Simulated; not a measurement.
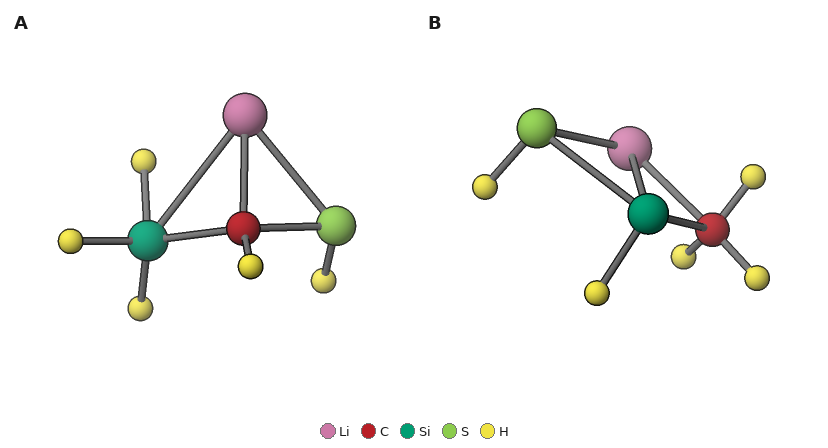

2 stationary structures of one formula. Geometries: PBE-D4/def2-SVP. Electronic energies: PBE-D4/def2-SVP, without zero-point energy. No frequency run is at hand to confirm each as a minimum. Each is one conformer, not always the lowest.

> Which is lowest in energy, and by how much?

B is lowest; A lies 21.6 kcal/mol above it.

Cost: of two timed runs behind this (inputs of 9 atoms), the shorter needed 25 s of wall time and the longer 50 s, on 2 threads of Intel Xeon 6975P-C. The hosts were shared with other jobs. The program was a development build.
